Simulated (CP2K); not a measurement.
# IPEA1-xTB run of C3H4FS (SMILES CC1(F)[CH]S1)

What is the vertical ionisation energy of C3H4FS at IPEA1-xTB? 

The calculation is run with CP2K 2026.2.

2 further runs of the same task are left out: 1 that didn't finish, 1 set aside as unsound or not needed.

## 1. Starting point

The species is C3H4FS (9 atoms), meant as a doublet with charge 0. SMILES: `CC1(F)[CH]S1`. Geometry: relaxed at GFN2-xTB.

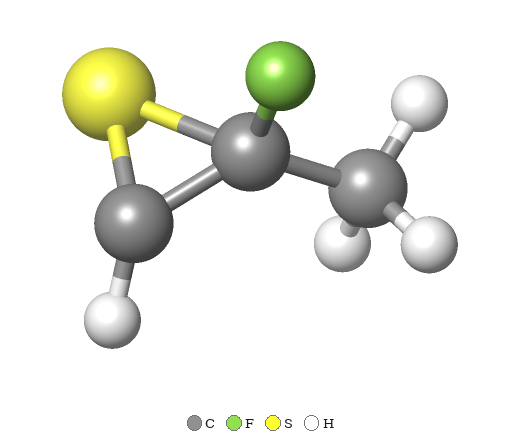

The structure, seen from a chosen angle (carbon grey, fluorine green, sulfur yellow, hydrogen white).

## 2. Energy and gradient at IPEA1-xTB

File qs.inp:

```
&global
   project qs
   run_type ENERGY_FORCE
   print_level MEDIUM
&end
&force_eval
   method QUICKSTEP
   &dft
      multiplicity 2
      unrestricted_kohn_sham T
      # Quickstep
      &qs
         method XTB
         eps_default 1.0E-10
         &xtb
            gfn_type TBLITE
            &tblite
               method IPEA1
            &end
            check_atomic_charges F
         &end
      &end
      &poisson
         periodic NONE
         poisson_solver ANALYTIC
      &end
      &scf
         scf_guess ATOMIC
         eps_scf 1.0E-06
         max_scf 150
         added_mos 4
         &diagonalization
            algorithm STANDARD
         &end
         &mixing
            method DIRECT_P_MIXING
            alpha 0.4
         &end
         &smear ON
            method FERMI_DIRAC
            electronic_temperature [K] 300
         &end
      &end
      # extra output
      &print
         &moments
            periodic F
            reference COM
            max_moment 1
         &end
         &mo ON
            energies T
            occupation_numbers T
            ndigits 6
            &each
               qs_scf 0
            &end
            add_last NUMERIC
         &end
         &hirshfeld OFF
         &end
      &end
   &end
   # atoms, cell and kinds
   &subsys
      # box in angstrom
      &cell
         abc 12.3 13.5 13.5
         periodic NONE
      &end
      &coord
         C      5.827985     5.703065     6.048495
         C      6.307915     7.112975     6.243035
         F      7.307565     7.412715     5.364015
         C      6.272445     7.879125     7.466845
         S      5.065335     8.483155     6.399495
         H      4.992435     5.496865     6.711425
         H      6.644775     5.016845     6.269945
         H      5.518975     5.551595     5.015855
         H      6.130655     7.584495     8.484145
      &end
   &end
   # extra output
   &print
      &forces ON
      &end
   &end
&end
```

Run with:

```
$ OMP_NUM_THREADS=1 cp2k.psmp -i qs.inp > qs.out 2>&1
```

The log of the run:

```text
CP2K| version string:                                       CP2K version 2026.2
[...]
 GLOBAL| Method name                                                        CP2K
[...]
 GLOBAL| Run type                                                   ENERGY_FORCE
[...]
                             - Atoms:                                          9
[...]
                             - Spherical basis functions:                     37
[...]
 Number of electrons:                                                         15
[...]
  *** SCF run converged in    16 steps ***
[...]
  Fermi energy:                                                -0.34082241168529
[...]
 TB_DIPOLE| Moment [Debye]         -0.71162325      -1.62021021       1.10905792
 TB_DIPOLE| Derivative [a.u.]       0.00000000       0.00000000       0.00000000
[...]
 ENERGY| Total FORCE_EVAL ( QS ) energy [hartree]            -18.539289846044014
 FORCES| Atomic forces [hartree/bohr]
 FORCES|   Atom     x               y               z               |f|
 FORCES|      1  2.66187267E-03  7.27514831E-03  8.95720015E-05   7.74734614E-03
 FORCES|      2  8.69316003E-03 -3.14357504E-03  6.25061304E-04   9.26519276E-03
 FORCES|      3 -9.23670166E-03  1.16073242E-03  5.78145890E-03   1.09585229E-02
 FORCES|      4  9.16873485E-03 -8.16220468E-03  1.16443595E-03   1.23305797E-02
 FORCES|      5 -8.37834580E-03  5.31810742E-03 -9.39692382E-03   1.36667890E-02
 FORCES|      6 -2.52796512E-03 -7.26335680E-04  2.10430719E-03   3.36842395E-03
 FORCES|      7  1.07693917E-03 -1.72462686E-03  3.78843036E-04   2.06824995E-03
 FORCES|      8 -8.95698422E-04 -4.26096851E-04 -2.17844641E-03   2.39362966E-03
 FORCES|      9 -5.61995714E-04  4.28850962E-04  1.43169185E-03   1.59671346E-03
 FORCES| Sum     1.53739868E-16 -1.99438990E-16  6.37510877E-17
 FORCES| Total atomic force                                       2.59761542E-16
[...]
```

Run time: 0.95 s. Hardware: 1 thread of Intel Xeon 6975P-C (Granite Rapids), shared host; peak memory 0.19 GiB.

## 3. The singlet cation

File gas.inp:

```
&GLOBAL
  PROJECT_NAME gas
  RUN_TYPE ENERGY_FORCE
  PRINT_LEVEL MEDIUM
&END
&FORCE_EVAL
  METHOD QS
  &DFT
    CHARGE 1
    MULTIPLICITY 1
    &QS
      METHOD XTB
      EPS_DEFAULT 1.0E-10
      &XTB
        GFN_TYPE TBLITE
        &TBLITE
          METHOD IPEA1
        &END
        CHECK_ATOMIC_CHARGES F
      &END
    &END
    &POISSON
      PERIODIC NONE
      POISSON_SOLVER ANALYTIC
    &END
    &SCF
      SCF_GUESS ATOMIC
      EPS_SCF 1.0E-06
      MAX_SCF 150
      ADDED_MOS 4
      &DIAGONALIZATION
        ALGORITHM STANDARD
      &END
      &MIXING
        METHOD DIRECT_P_MIXING
        ALPHA 0.4
      &END
    &END
    &PRINT
      &MOMENTS
        PERIODIC F
        REFERENCE COM
        MAX_MOMENT 1
      &END
      &MO ON
        ENERGIES T
        OCCUPATION_NUMBERS T
        NDIGITS 6
        &EACH
          QS_SCF 0
        &END
        ADD_LAST NUMERIC
      &END
      &HIRSHFELD OFF
      &END
    &END
  &END
  &SUBSYS
    # vacuum box
    &CELL
      ABC [angstrom] 12.3 13.5 13.5
      PERIODIC NONE
    &END
    &COORD
      C      5.827985     5.703065     6.048495
      C      6.307915     7.112975     6.243035
      F      7.307565     7.412715     5.364015
      C      6.272445     7.879125     7.466845
      S      5.065335     8.483155     6.399495
      H      4.992435     5.496865     6.711425
      H      6.644775     5.016845     6.269945
      H      5.518975     5.551595     5.015855
      H      6.130655     7.584495     8.484145
    &END
  &END
  &PRINT
    &FORCES ON
    &END
  &END
&END
```

Run with:

```
$ OMP_NUM_THREADS=1 cp2k.psmp -i gas.inp > gas.out 2>&1
```

The log of the run:

```text
CP2K| version string:                                       CP2K version 2026.2
[...]
 GLOBAL| Method name                                                        CP2K
[...]
 GLOBAL| Run type                                                   ENERGY_FORCE
[...]
                             - Atoms:                                          9
[...]
                             - Spherical basis functions:                     37
[...]
 Number of electrons:                                                         28
[...]
  *** SCF run converged in    16 steps ***
[...]
  Fermi energy:                                                -0.62186737192774
[...]
 TB_DIPOLE| Moment [Debye]         -1.63080575      -1.45753023       3.15465668
 TB_DIPOLE| Derivative [a.u.]       0.00000000       0.00000000       0.00000000
[...]
 ENERGY| Total FORCE_EVAL ( QS ) energy [hartree]            -18.069872428870852
 FORCES| Atomic forces [hartree/bohr]
 FORCES|   Atom     x               y               z               |f|
 FORCES|      1  5.27134566E-04  8.25532758E-03  8.33996574E-03   1.17466307E-02
 FORCES|      2  4.97528895E-02 -1.78697935E-02 -2.85935993E-02   6.01021918E-02
 FORCES|      3 -2.68543554E-02  6.05067267E-04  2.17429009E-02   3.45583022E-02
 FORCES|      4 -6.29241481E-02 -1.72556447E-02 -3.75090248E-02   7.52604320E-02
 FORCES|      5  2.49116816E-02  8.21610893E-03  2.89115217E-02   3.90380892E-02
 FORCES|      6 -2.81902319E-03 -8.14748098E-04  2.47311601E-03   3.83757854E-03
 FORCES|      7  2.17455105E-03 -1.33145507E-04 -4.46458981E-05   2.17908083E-03
 FORCES|      8  7.84675208E-04  3.25220424E-03 -2.45991801E-03   4.15255876E-03
 FORCES|      9  1.44465947E-02  1.57446238E-02  7.13968376E-03   2.25293666E-02
 FORCES| Sum     2.84494650E-16  2.81025203E-16 -4.74446871E-16
 FORCES| Total atomic force                                       6.20493516E-16
[...]
```

Wall time 0.86 s (1 thread of Intel Xeon 6975P-C (Granite Rapids), shared host); peak memory 0.19 GiB.

## 4. Results

Level: IPEA1-xTB.

```
                                                 quantity         value
                             doublet C3H4FS: total energy  -18.53929 Eh
doublet C3H4FS: dipole moment (from atomic charges alone)        2.09 D
       doublet C3H4FS: HOMO energy (highest over α and β)      -9.57 eV
        doublet C3H4FS: LUMO energy (lowest over α and β)      -8.98 eV
                 doublet C3H4FS: largest force on an atom    0.703 eV/Å
                             singlet cation: total energy  -18.06987 Eh
                              singlet cation: HOMO energy     -18.07 eV
                              singlet cation: LUMO energy     -16.03 eV
                            singlet cation: HOMO–LUMO gap       2.04 eV
                 singlet cation: largest force on an atom    3.870 eV/Å
       vertical ionisation energy (to the singlet cation)     12.773 eV
```

What this shows: Removing an electron at fixed nuclei costs 12.77 eV (295 kcal/mol). The largest force (doublet C3H4FS) is 0.70 eV/Å: the shape isn't a stationary point for this species at this level. Only the singlet of the ionised species was computed; a triplet could lie lower. No empirical shift is applied, and without it xTB methods put this difference several eV too high. The dipole (doublet C3H4FS) comes from point charges on the atoms alone, without atomic dipoles, so it is partial.
